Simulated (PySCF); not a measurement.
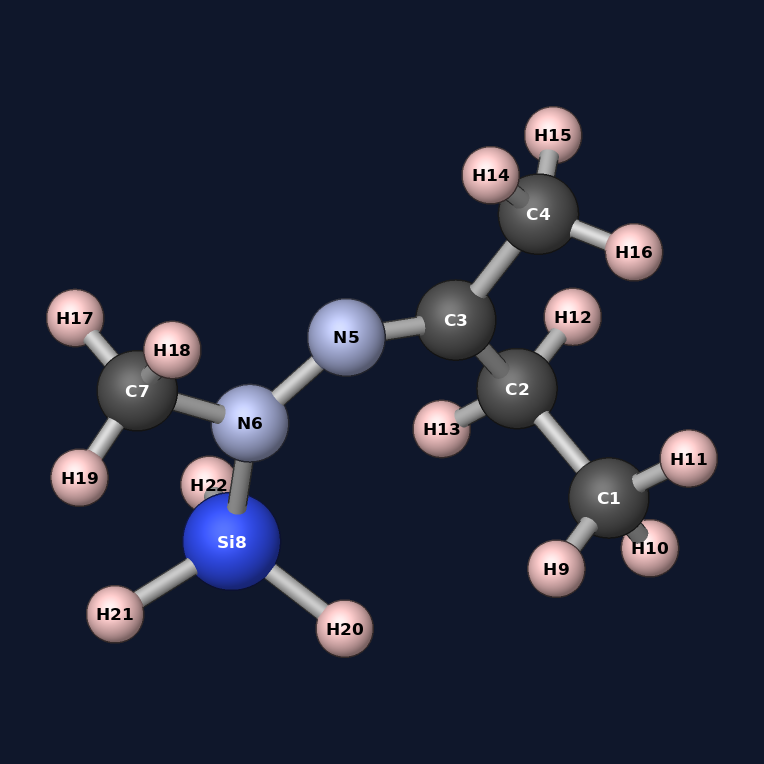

The computed structure is the end point of a GFN2-xTB optimisation. No frequency run is at hand to confirm it as a minimum. Level of theory: GIAO PBE0/pcSseg-1 NMR shielding, non-relativistic, gas phase (PySCF 2.14.0). Principal shieldings σ11 ≤ σ22 ≤ σ33, span Ω = σ33 − σ11, skew κ = 3(σiso − σ22)/Ω.

Give the shielding tensors of the Si atoms.

```tsv
atom	σ11	σ22	σ33	σiso	Ω	κ
Si8	368.2	391.8	468.5	409.5	100.3	0.53
```

Shieldings and span in ppm.

The geometry is semi-empirical. Around Si such bond lengths and angles can be off by a tenth of an ångström or more and by several degrees, and values that hang on the shape move with them.

Run time: the PBE0/pcSseg-1 NMR shielding run behind this (22 atoms in its input) needed 42 s of wall time on one thread of Arm Neoverse V1, with a peak memory of 1 GiB. The host was shared with other jobs.
